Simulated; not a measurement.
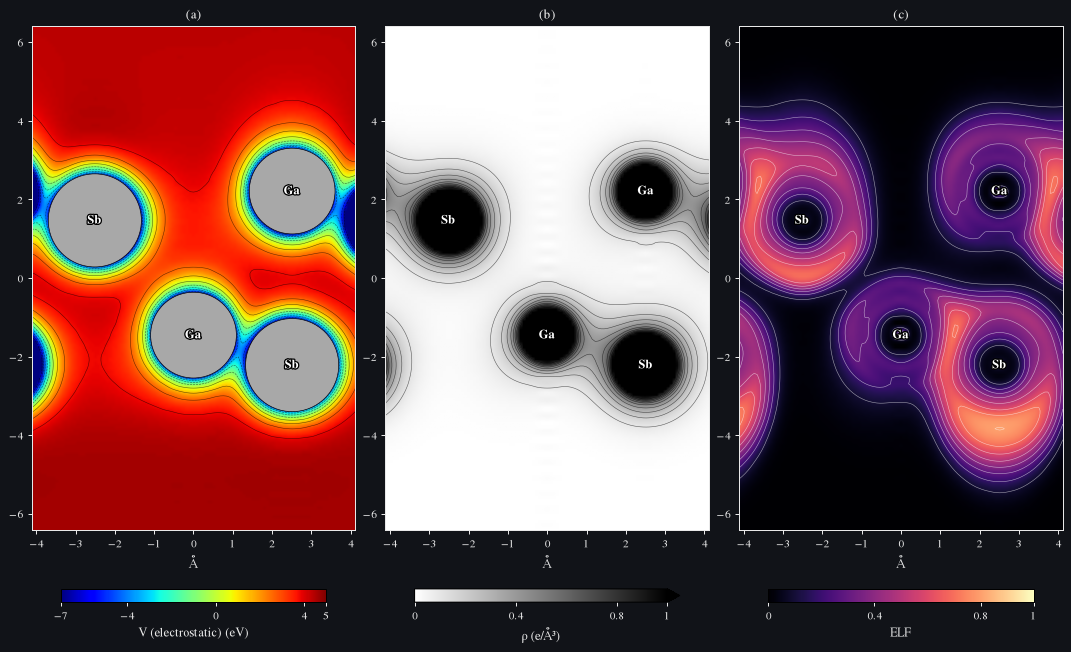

*GaSb (slab). (a) electrostatic potential energy of an electron; (b) valence electron density; (c) ELF on the (110) plane of the calculation cell, a cut from vacuum to vacuum. Grey discs cover the atomic cores in the potential map.*

A point of a scan over the structure, not its minimum; PAW files of the earlier set (soft_1).

Theory: DFT PBE+D3(BJ), scalar-relativistic, plane waves, PAW.

The density is the valence pseudo-density of a PAW calculation; it isn't the true density close to the nuclei.

The calculation's input:

```
crystal:
  lattice:
    - [4.3491655765, 0.0, 0.0]
    - [-2.1745827882, 3.7664878745, 0.0]
    - [0.0, 0.0, 18.910290391]
  atoms:
    - { symbol: Ga, position: [0.3333333333, 0.6666666667, 0.2788893915] }
    - { symbol: Sb, position: [0.6666666667, 0.3333333333, 0.2379656741] }
    - { symbol: Ga, position: [0.6666666667, 1.3333333333, 0.4718982695] }
    - { symbol: Sb, position: [1.0, 1.0, 0.4321213213] }
basis:
  ecutwfc: 420
kpoints:
  mp_grid: { grid: [6, 6, 1] }
hamiltonian:
  xc: pbe
  pseudopotentials: { kind: paw, paw: { folder: soft_1 } }
  dispersion: d3bj
scf:
  occupations: { method: gaussian, width: 0.05 }
output:
  forces: true
  eigenvalues: true
  write_density: true
  write_potential: true
  elf: true
  volumetric_format: npy
relax:
  adjacent_minimum: "off"
  f_tol: 0.003
  max_steps: 20
  constraints: [{ site: 1 }, { sites: [0, 2, 3], fix: xy }]
efield:
  axis: 3
  dipole_correction: true
  ramp_width: 0.04
```

Launched as:

```sh
dft run input.yaml --threads 1 --pin off --max-ram 3072MiB --backend cpu --events-out ev --progress --plain --runs-dir out
```

> Describe what can be read from this map.

The section cuts through Ga and Sb sites.
Ga–Sb (2.62 Å): ρ is about 0.43 e/Å³ halfway; the ELF peaks at about 0.70 between the atoms.
The density dies away to nearly zero in the vacuum.
Outside the cores the potential energy rises away from the atoms and is highest in the vacuum; its zero is arbitrary.

The PBE+D3(BJ) relaxation behind this (4 atoms in its input) took 31 s on one thread of Arm Neoverse V2, with a peak memory of 0.45 GiB. The host was shared, and the program was a development build.
